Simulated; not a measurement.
# Al18HO: geometry relaxation (part 2 of 2)

Al18HO (slab, 20 atoms in the cell); DFT r2SCAN, scalar-relativistic, plane waves, PAW; cutoff 500 eV, 1×2×1 k-mesh, Fermi–Dirac smearing of 0.15 eV. The run did not end well. The input holds or restrains some coordinates. It belongs to a series of runs on one base structure; here: start relaxed.

Geometry of the input (Å; fractional positions):
```
12.1500  0.0000  0.0000
0.0000  5.7276  0.0000
0.0000  0.0000  13.8638
Al 0.0000  0.0000  0.0721
Al 0.3333  0.0000  0.0721
Al 0.6667  0.0000  0.0721
Al 0.0000  0.5000  0.0721
Al 0.3333  0.5000  0.0721
Al 0.6667  0.5000  0.0721
Al 0.1667  0.2500  0.1754
Al 0.5000  0.2500  0.1754
Al 0.8333  0.2500  0.1754
Al 0.1667  0.7500  0.1754
Al 0.5000  0.7500  0.1754
Al 0.8333  0.7500  0.1754
Al 0.0000  0.0000  0.2787
Al 0.3333  0.0000  0.2787
Al 0.6667  0.0000  0.2787
Al 0.0000  0.5000  0.2787
Al 0.3333  0.5000  0.2787
Al 0.6667  0.5000  0.2787
O  0.5014  0.2348  0.3126
H  0.4811  0.2646  0.3797
```

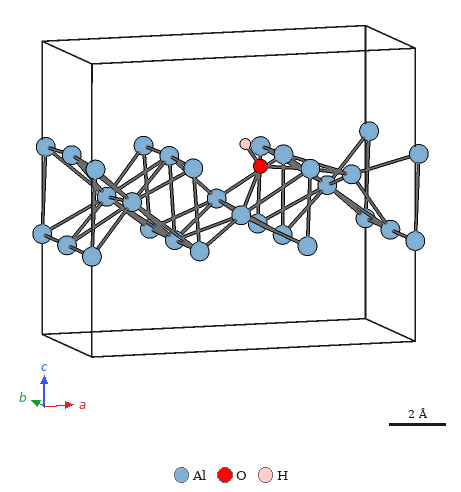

The geometry at step 7 of the log (ball-and-stick view of the cell of the calculation, with the vacuum cut short, seen slightly off an axis).

## Output, continued
```
  k-point 0: bands = ["-24.2676", "-11.3544", "-10.1750", "-9.2705", "-8.7379", "-8.3478", "-8.0260", "-6.8594", "-6.3015", "-6.0203", "-5.6298", "-5.4291", "-5.1497", "-4.9672", "-4.4053", "-4.3054", "-4.1961", "-3.6906", "-2.8253", "-2.5757", "-2.3666", "-2.1436", "-2.0779", "-1.8926", "-1.8030", "-1.6829", "-1.6370", "-1.5412", "-1.4488", "-1.0452", "-0.6082", "-0.5233", "0.3056", "0.5040", "0.6260", "0.9180", "1.3620", "1.5678", "1.6922", "1.7515", "1.9461", "1.9622", "2.2316", "2.2697", "2.2997", "2.5317", "2.6940", "2.8618", "3.1835", "3.2766", "3.4452", "3.4992", "3.6081"]
  k-point 1: bands = ["-24.2667", "-11.2727", "-9.4212", "-9.0442", "-8.7617", "-8.5321", "-7.8620", "-7.3046", "-7.2641", "-7.0356", "-5.6986", "-5.6799", "-5.2819", "-5.0990", "-5.0220", "-4.6573", "-4.3722", "-3.8864", "-3.7898", "-2.7038", "-1.8261", "-1.6403", "-1.4786", "-1.3891", "-1.3212", "-0.9771", "-0.7967", "-0.7537", "-0.6928", "-0.2914", "-0.2345", "0.2717", "0.3189", "0.9776", "1.2735", "1.3894", "1.4372", "1.4968", "1.6198", "1.6597", "1.9762", "2.2860", "2.6630", "2.6875", "2.8256", "2.9097", "3.0908", "3.1067", "3.1705", "3.4620", "3.4948", "3.6424", "3.6775"]
End of that report.
Error: SIGTERM received: cancelled by the caller after 5 completed SCF iterations
```

## Trajectory as extended XYZ (Å, eV, eV/Å), 12 frames, from step=1 to step=12
```
20
Lattice="12.1500 0.0000 0.0000 0.0000 5.7276 0.0000 0.0000 0.0000 13.8638" Properties=species:S:1:pos:R:3:forces:R:3 step=1 energy=-10300.17682
Al    0.0000    0.0000    1.0000   -0.0139  -0.3854  -0.1713
Al    4.0500    0.0000    1.0000    0.1939  -0.0549  -0.0999
Al    8.1000    0.0000    1.0000   -0.2046  -0.0907  -0.1121
Al    0.0000    2.8638    1.0000   -0.0059   0.3782  -0.1559
Al    4.0500    2.8638    1.0000    0.1764   0.0384  -0.1028
Al    8.1000    2.8638    1.0000   -0.1874   0.0800  -0.1033
Al    2.0250    1.4319    2.4319   -0.1402   0.0440   0.3379
Al    6.0750    1.4319    2.4319   -0.1119   0.1310  -0.8929
Al   10.1250    1.4319    2.4319    0.1268   0.0394   0.4021
Al    2.0250    4.2957    2.4319   -0.1198  -0.0311   0.1028
Al    6.0750    4.2957    2.4319   -0.0035  -0.0978  -0.3469
Al   10.1250    4.2957    2.4319    0.1393  -0.0270   0.0895
Al    0.0000    0.0000    3.8638    0.0028  -0.0196   0.2393
Al    4.0500    0.0000    3.8638   -0.5485  -0.6556   0.1193
Al    8.1000    0.0000    3.8638    0.4428  -0.6052   0.1954
Al    0.0000    2.8638    3.8638    0.0043   0.0281   0.2358
Al    4.0500    2.8638    3.8638   -0.7553   0.8296   0.0410
Al    8.1000    2.8638    3.8638    0.5974   0.7361   0.1024
O     6.0922    1.3448    4.3338    0.2654  -0.3424   0.6164
H     5.8454    1.5153    5.2638    0.1418   0.0048  -0.4995
20
Lattice="12.1500 0.0000 0.0000 0.0000 5.7276 0.0000 0.0000 0.0000 13.8638" Properties=species:S:1:pos:R:3:forces:R:3 step=2 energy=-10300.83855
Al    0.0000    0.0000    1.0000   -0.0331  -0.3156  -0.0627
Al    4.0500    0.0000    1.0000    0.0751  -0.1353  -0.0519
Al    8.1000    0.0000    1.0000   -0.1235  -0.1568  -0.0078
Al    0.0000    2.8638    1.0000   -0.0371   0.2878  -0.0371
Al    4.0500    2.8638    1.0000    0.0832   0.1123  -0.0680
Al    8.1000    2.8638    1.0000   -0.1286   0.1343  -0.0161
Al    1.9794    1.4403    2.5293    0.0397   0.0290   0.2812
Al    6.0691    1.4361    2.3382   -0.1104   0.1302  -0.1600
Al   10.1650    1.4389    2.5500   -0.0708   0.0304   0.3576
Al    1.9644    4.2982    2.4526   -0.1179   0.0077   0.0372
Al    6.0726    4.2797    2.3589    0.0175  -0.0656  -0.2618
Al   10.1851    4.2962    2.4554    0.1123  -0.0040   0.0359
Al    0.0019   -0.0037    3.9714    0.0059  -0.0780   0.1391
Al    3.9505   -0.0794    3.8882   -0.1873  -0.1215   0.0748
Al    8.1917   -0.0872    3.9000    0.0650  -0.1218   0.0790
Al    0.0024    2.8753    3.9720    0.0117   0.0867   0.1391
Al    3.9036    2.9856    3.8760   -0.2994   0.2598   0.1068
Al    8.2177    2.9709    3.8872    0.2700   0.3068   0.0409
O     6.1255    1.2933    4.2476    0.3687  -0.4712  -0.0919
H     5.9218    1.5042    5.1755    0.0587   0.0846  -0.5376
20
Lattice="12.1500 0.0000 0.0000 0.0000 5.7276 0.0000 0.0000 0.0000 13.8638" Properties=species:S:1:pos:R:3:forces:R:3 step=3 energy=-10301.19578
Al    0.0000    0.0000    1.0000   -0.0583  -0.2083   0.0317
Al    4.0500    0.0000    1.0000   -0.0910  -0.1808  -0.0039
Al    8.1000    0.0000    1.0000    0.0145  -0.2629   0.0094
Al    0.0000    2.8638    1.0000   -0.0707   0.1536   0.0742
Al    4.0500    2.8638    1.0000   -0.0983   0.1431  -0.0122
Al    8.1000    2.8638    1.0000    0.0361   0.2100   0.0110
Al    1.9848    1.4551    2.6536   -0.0177   0.0332   0.1259
Al    6.0666    1.4391    2.1966   -0.0857   0.0836   0.2544
Al   10.1512    1.4524    2.7061    0.0842   0.0359   0.2404
Al    1.9167    4.3091    2.4729   -0.0925   0.0349  -0.0504
Al    6.0763    4.2608    2.2556   -0.0034  -0.0270  -0.0894
Al   10.2376    4.3033    2.4703    0.1296   0.0152  -0.0993
Al    0.0059   -0.0227    4.0548    0.0006   0.0499   0.0727
Al    3.8906   -0.0943    3.9129    0.0540   0.1891   0.0265
Al    8.2507   -0.1272    3.9078   -0.3131   0.3767   0.0218
Al    0.0093    2.9079    4.0566    0.0009  -0.0331   0.0725
Al    3.8117    3.0628    3.9289   -0.0084  -0.1101   0.0912
Al    8.3024    3.0595    3.9017    0.0223  -0.0981   0.0099
O     6.1879    1.2084    4.0955    0.5382  -0.5906  -0.3276
H     6.0216    1.4869    5.0095   -0.0415   0.1857  -0.4587
20
Lattice="12.1500 0.0000 0.0000 0.0000 5.7276 0.0000 0.0000 0.0000 13.8638" Properties=species:S:1:pos:R:3:forces:R:3 step=4 energy=-10301.45358
Al    0.0000    0.0000    1.0000   -0.0334  -0.0407   0.1101
Al    4.0500    0.0000    1.0000   -0.2552  -0.2058  -0.0219
Al    8.1000    0.0000    1.0000    0.1819  -0.4201  -0.0502
Al    0.0000    2.8638    1.0000   -0.0519   0.0035   0.1863
Al    4.0500    2.8638    1.0000   -0.3061   0.1451  -0.0108
Al    8.1000    2.8638    1.0000    0.2459   0.3443   0.0073
Al    1.9721    1.4986    2.7671    0.0337   0.0185  -0.0262
Al    6.0743    1.4295    2.0559   -0.1021   0.0870   0.3911
Al   10.2132    1.5054    2.8887   -0.0137   0.0711   0.1401
Al    1.8949    4.3381    2.4951    0.0543   0.0434  -0.0183
Al    6.0694    4.2425    2.1888    0.0354   0.0206   0.0437
Al   10.2949    4.3451    2.4792   -0.0805   0.0166  -0.0569
Al    0.0340    0.0041    4.1569    0.0197   0.0640  -0.0333
Al    3.9118   -0.0560    3.8969    0.0496   0.1826   0.0087
Al    8.2330   -0.0592    3.8665   -0.5622   0.5191  -0.0584
Al    0.0391    2.9615    4.1723    0.0105  -0.0569  -0.0534
Al    3.8107    3.1085    3.9804    0.0507  -0.1659   0.0282
Al    8.3291    3.1540    3.8837   -0.0185  -0.1420  -0.0535
O     6.2829    1.1603    3.9367    0.8520  -0.7091  -0.1496
H     6.0707    1.5037    4.8192   -0.1102   0.2245  -0.3828
20
Lattice="12.1500 0.0000 0.0000 0.0000 5.7276 0.0000 0.0000 0.0000 13.8638" Properties=species:S:1:pos:R:3:forces:R:3 step=5 energy=-10301.75020
Al    0.0000    0.0000    1.0000   -0.0386   0.0360   0.1319
Al    4.0500    0.0000    1.0000   -0.3239  -0.1812  -0.0326
Al    8.1000    0.0000    1.0000    0.2964  -0.5738  -0.1831
Al    0.0000    2.8638    1.0000   -0.0614  -0.0550   0.2409
Al    4.0500    2.8638    1.0000   -0.3879   0.0941  -0.0201
Al    8.1000    2.8638    1.0000    0.3552   0.4400  -0.0175
Al    1.9811    1.5289    2.8057   -0.0180  -0.0113  -0.1456
Al    6.0844    1.4145    1.9887   -0.2107   0.1416   0.2104
Al   10.2311    1.5563    3.0247   -0.0353   0.0639   0.0740
Al    1.9065    4.3641    2.4938    0.0716   0.0353   0.0024
Al    6.0684    4.2320    2.1656    0.0184  -0.0286   0.0887
Al   10.2950    4.3858    2.4651   -0.1035   0.0295  -0.0360
Al    0.0582    0.0305    4.1819    0.0283   0.0055  -0.0662
Al    3.9265   -0.0220    3.8919   -0.0721   0.0863   0.0406
Al    8.1647    0.0229    3.8203   -0.4803   0.3955  -0.1130
Al    0.0660    2.9928    4.2007    0.0323   0.0213  -0.0551
Al    3.8157    3.1253    4.0116    0.1766  -0.1704   0.0391
Al    8.3285    3.2342    3.8608    0.0005  -0.0029  -0.0595
O     6.4290    1.0845    3.8329    0.9009  -0.4573   0.3464
H     6.1581    1.4912    4.6783   -0.1492   0.1317  -0.4436
20
Lattice="12.1500 0.0000 0.0000 0.0000 5.7276 0.0000 0.0000 0.0000 13.8638" Properties=species:S:1:pos:R:3:forces:R:3 step=6 energy=-10301.85801
Al    0.0000    0.0000    1.0000   -0.0449   0.1133   0.1070
Al    4.0500    0.0000    1.0000   -0.3307  -0.1467  -0.0091
Al    8.1000    0.0000    1.0000    0.3015  -0.6929  -0.2789
Al    0.0000    2.8638    1.0000   -0.0747  -0.0752   0.2537
Al    4.0500    2.8638    1.0000   -0.4468   0.0527  -0.0480
Al    8.1000    2.8638    1.0000    0.3535   0.5315  -0.0113
Al    1.9827    1.5446    2.7714   -0.0090  -0.0163  -0.1810
Al    6.0756    1.4147    1.9737   -0.1951   0.0627   0.0955
Al   10.2445    1.6170    3.1246    0.0065   0.0456   0.0398
Al    1.9351    4.3720    2.4894    0.0782  -0.0238   0.0122
Al    6.0668    4.2171    2.1797    0.0184   0.0010   0.0931
Al   10.2811    4.4337    2.4377   -0.0438   0.0614  -0.0343
Al    0.0851    0.0496    4.1670    0.0357   0.0130  -0.0406
Al    3.8719   -0.0204    3.9246   -0.0598   0.0778   0.1274
Al    8.1153    0.1275    3.7888    1.3500  -0.8118  -0.1254
Al    0.1037    3.0279    4.2029    0.0343   0.0243  -0.0503
Al    3.8797    3.0819    4.0230    0.1495  -0.1281  -0.0140
Al    8.3393    3.3316    3.8412   -0.0299   0.0994  -0.0362
O     6.6170    1.0602    3.7877   -1.0544   0.9381   0.6552
H     6.2158    1.4853    4.5837   -0.0382  -0.1260  -0.5531
20
Lattice="12.1500 0.0000 0.0000 0.0000 5.7276 0.0000 0.0000 0.0000 13.8638" Properties=species:S:1:pos:R:3:forces:R:3 step=7 energy=-10301.99807
Al    0.0000    0.0000    1.0000   -0.0282   0.1646   0.0734
Al    4.0500    0.0000    1.0000   -0.2551  -0.0943  -0.0020
Al    8.1000    0.0000    1.0000    0.2758  -0.7547  -0.3124
Al    0.0000    2.8638    1.0000   -0.1010  -0.0608   0.2626
Al    4.0500    2.8638    1.0000   -0.3442   0.0418  -0.0474
Al    8.1000    2.8638    1.0000    0.2563   0.5681   0.0469
Al    2.0187    1.5596    2.6542    0.0527  -0.0287  -0.2106
Al    6.0689    1.4121    2.0115   -0.0700   0.0842   0.1983
Al   10.3313    1.7544    3.2410    0.0348   0.0223   0.0406
Al    1.9884    4.3817    2.4471    0.0035  -0.0165  -0.0606
Al    6.0652    4.2232    2.2134    0.0547  -0.0702   0.0837
Al   10.3013    4.4730    2.4637   -0.0139   0.0435  -0.0425
Al    0.1663    0.1015    4.1248    0.0444  -0.0191   0.0422
Al    3.8127    0.0092    4.0099   -0.0320   0.1061   0.1039
Al    8.2727    0.2033    3.7613    0.5447  -0.4355   0.0485
Al    0.2511    3.0889    4.2136   -0.0170   0.0116  -0.0320
Al    3.9140    3.0827    4.0176    0.1395  -0.1408  -0.0162
Al    8.3026    3.3856    3.8271   -0.0393   0.0710  -0.1275
O     6.6733    1.0465    3.8028   -0.1693   0.3448  -0.2961
H     6.2089    1.3670    4.5868   -0.3371   0.1637   0.2485
20
Lattice="12.1500 0.0000 0.0000 0.0000 5.7276 0.0000 0.0000 0.0000 13.8638" Properties=species:S:1:pos:R:3:forces:R:3 step=8 energy=-10302.11252
Al    0.0000    0.0000    1.0000   -0.0677   0.2619  -0.0047
Al    4.0500    0.0000    1.0000    0.0122   0.0042  -0.0374
Al    8.1000    0.0000    1.0000    0.1924  -0.7425  -0.1774
Al    0.0000    2.8638    1.0000   -0.1727  -0.0814   0.2655
Al    4.0500    2.8638    1.0000   -0.1307   0.0510  -0.1016
Al    8.1000    2.8638    1.0000    0.1631   0.6122  -0.0398
Al    2.0679    1.5408    2.4703   -0.0163   0.0111  -0.0161
Al    6.0669    1.4456    2.0760   -0.0560  -0.0301   0.0909
Al   10.3991    1.8099    3.3400   -0.0178  -0.0414   0.0826
Al    2.0335    4.3682    2.3867    0.0071  -0.0850   0.0515
Al    6.0745    4.2229    2.2660    0.0016   0.1043  -0.0213
Al   10.3176    4.5052    2.4775    0.0063  -0.0377   0.0432
Al    0.2771    0.1240    4.1272    0.0775   0.0059  -0.0273
Al    3.7203    0.0271    4.1277    0.0005   0.0836  -0.0137
Al    8.3575    0.2271    3.8000    0.1173  -0.3103  -0.0158
Al    0.3563    3.1099    4.1833    0.0132  -0.0168  -0.0131
Al    3.9840    3.0388    3.9741   -0.0509  -0.0296   0.0354
Al    8.2580    3.3935    3.7439   -0.0126   0.0807  -0.0387
O     6.7728    1.2020    3.8333   -0.9109   0.3216   1.2432
H     6.1261    1.2702    4.6239    0.8441  -0.1627  -1.3044
20
Lattice="12.1500 0.0000 0.0000 0.0000 5.7276 0.0000 0.0000 0.0000 13.8638" Properties=species:S:1:pos:R:3:forces:R:3 step=9 energy=-10302.17638
Al    0.0000    0.0000    1.0000   -0.1044   0.2459   0.0541
Al    4.0500    0.0000    1.0000    0.1207   0.0757  -0.0579
Al    8.1000    0.0000    1.0000    0.1908  -0.7111  -0.1205
Al    0.0000    2.8638    1.0000   -0.2145  -0.1155   0.2668
Al    4.0500    2.8638    1.0000    0.0261   0.0339  -0.1058
Al    8.1000    2.8638    1.0000    0.1088   0.5802  -0.0797
Al    2.0844    1.5321    2.3878   -0.0747  -0.0353  -0.0213
Al    6.0703    1.4564    2.1221   -0.0735   0.0079  -0.0388
Al   10.4230    1.7875    3.5015    0.0276  -0.0601   0.0615
Al    2.0573    4.3374    2.3679   -0.0429   0.0069  -0.0424
Al    6.0693    4.2525    2.2741    0.0143   0.0317  -0.0335
Al   10.3496    4.4765    2.5303    0.0451  -0.0301   0.0869
Al    0.3925    0.1105    4.1215   -0.0689   0.0033  -0.0062
Al    3.6903    0.0559    4.1331    0.0392   0.0393   0.0017
Al    8.3667    0.1806    3.8042   -0.0093  -0.1217  -0.0474
Al    0.4334    3.0898    4.1872   -0.0732  -0.0071  -0.0153
Al    3.9686    3.0328    3.9921   -0.0063  -0.0285   0.0152
Al    8.2310    3.3681    3.7112    0.0232  -0.0387   0.0433
O     6.8048    1.2450    3.8663   -0.7811  -0.0003   0.9632
H     6.0860    1.1390    4.5828    0.8543   0.1240  -0.9221
20
Lattice="12.1500 0.0000 0.0000 0.0000 5.7276 0.0000 0.0000 0.0000 13.8638" Properties=species:S:1:pos:R:3:forces:R:3 step=10 energy=-10302.23304
Al    0.0000    0.0000    1.0000   -0.1976   0.1881   0.0595
Al    4.0500    0.0000    1.0000    0.0953   0.0870  -0.0859
Al    8.1000    0.0000    1.0000    0.1769  -0.6449  -0.0989
Al    0.0000    2.8638    1.0000   -0.2549  -0.1035   0.1918
Al    4.0500    2.8638    1.0000    0.0059   0.0240  -0.1358
Al    8.1000    2.8638    1.0000    0.1168   0.5320  -0.0587
Al    2.0561    1.5095    2.3619    0.0190  -0.0196   0.0038
Al    6.0617    1.4614    2.1296   -0.0511  -0.0025  -0.0893
Al   10.4053    1.6861    3.5773   -0.0029  -0.0194   0.0168
Al    2.0437    4.3244    2.3547    0.0379   0.0270  -0.0060
Al    6.0830    4.2656    2.2685    0.0014   0.0296  -0.0066
Al   10.4010    4.4258    2.6243   -0.0170   0.0141   0.0598
Al    0.4002    0.0799    4.1334    0.0241   0.0154   0.0020
Al    3.7262    0.0682    4.0916   -0.0209  -0.0192   0.0284
Al    8.3240    0.1017    3.7861   -0.0959  -0.0193  -0.0850
Al    0.3908    3.0637    4.1601    0.0712  -0.0160   0.0274
Al    3.9472    3.0211    3.9864   -0.0085  -0.0188   0.0315
Al    8.2378    3.2997    3.7281   -0.0584  -0.1282  -0.0181
O     6.8223    1.2915    3.8738   -0.2562  -0.0820   0.5259
H     6.0995    1.1408    4.5503    0.4140   0.1543  -0.3602
20
Lattice="12.1500 0.0000 0.0000 0.0000 5.7276 0.0000 0.0000 0.0000 13.8638" Properties=species:S:1:pos:R:3:forces:R:3 step=11 energy=-10302.29402
Al    0.0000    0.0000    1.0000   -0.2510   0.1641   0.1430
Al    4.0500    0.0000    1.0000    0.1343   0.1180  -0.0770
Al    8.1000    0.0000    1.0000    0.1146  -0.4837  -0.1332
Al    0.0000    2.8638    1.0000   -0.2514  -0.1206   0.2059
Al    4.0500    2.8638    1.0000    0.0506  -0.0064  -0.1117
Al    8.1000    2.8638    1.0000    0.0912   0.4245  -0.1154
Al    2.0603    1.4768    2.3337    0.0056   0.0241  -0.0310
Al    6.0475    1.4699    2.1635   -0.0266  -0.0303  -0.1740
Al   10.4099    1.5634    3.7284   -0.0051  -0.0182  -0.0294
Al    2.0656    4.3111    2.3430   -0.0350  -0.0057  -0.0428
Al    6.0889    4.2888    2.2683    0.0011  -0.0084   0.0391
Al   10.4635    4.3718    2.7697   -0.0435   0.0282   0.1121
Al    0.4756    0.0367    4.1608   -0.0315   0.0223  -0.0027
Al    3.7360    0.0588    4.1158    0.0473   0.0045  -0.0116
Al    8.2554   -0.0204    3.7422    0.1284   0.0308  -0.0509
Al    0.4371    3.0030    4.1641    0.0186  -0.0495  -0.0010
Al    3.9284    2.9862    4.0197    0.0151  -0.0356  -0.0018
Al    8.2241    3.1725    3.7141   -0.0236  -0.2098   0.0661
O     6.8904    1.3501    3.9070    0.2477   0.0427  -0.0915
H     6.1728    1.2110    4.5588   -0.1882   0.1075   0.3108
20
Lattice="12.1500 0.0000 0.0000 0.0000 5.7276 0.0000 0.0000 0.0000 13.8638" Properties=species:S:1:pos:R:3:forces:R:3 step=12 energy=-10302.36286
Al    0.0000    0.0000    1.0000   -0.3108   0.1458   0.1930
Al    4.0500    0.0000    1.0000    0.2070   0.0589  -0.0996
Al    8.1000    0.0000    1.0000    0.0416  -0.3663  -0.1351
Al    0.0000    2.8638    1.0000   -0.3151  -0.1262   0.2085
Al    4.0500    2.8638    1.0000    0.1712   0.0007  -0.1373
Al    8.1000    2.8638    1.0000    0.0634   0.3484  -0.0933
Al    2.0664    1.4566    2.2919   -0.0001  -0.0249   0.0184
Al    6.0498    1.4551    2.1793   -0.0778  -0.0515  -0.1387
Al   10.4388    1.4517    3.7546    0.0120   0.0256  -0.0445
Al    2.0665    4.2915    2.3173    0.0277   0.0359  -0.0147
Al    6.1061    4.2901    2.3104   -0.0786   0.0113   0.0296
Al   10.5237    4.3361    2.9515   -0.0063  -0.0416   0.0405
Al    0.5349   -0.0032    4.1744    0.0380   0.0479   0.0140
Al    3.8064    0.0470    4.0743    0.0515  -0.0078   0.0013
Al    8.2435   -0.1209    3.7247    0.0746  -0.0123  -0.0197
Al    0.4885    2.9198    4.1620    0.0771  -0.0463   0.0207
Al    3.9193    2.9407    4.0282    0.0227  -0.0294  -0.0006
Al    8.2453    3.0324    3.7375   -0.0176  -0.0502  -0.0029
O     6.9749    1.4035    3.9412    0.2527  -0.0414  -0.1693
H     6.2649    1.3102    4.6066   -0.2337   0.1232   0.3310
```

## Outcome

```json
{"quantity": "outcome", "value": "stopped at the time limit"}
{"quantity": "wall time", "value": "7.3 min"}
{"quantity": "peak memory", "value": "1.7 GiB"}
```

## Diagnosis

The run was cut off by its time limit, so the output is incomplete. The input asks for low accuracy.

Hardware: one thread of Arm Neoverse V2. The host was shared with other jobs. The program was a development build.
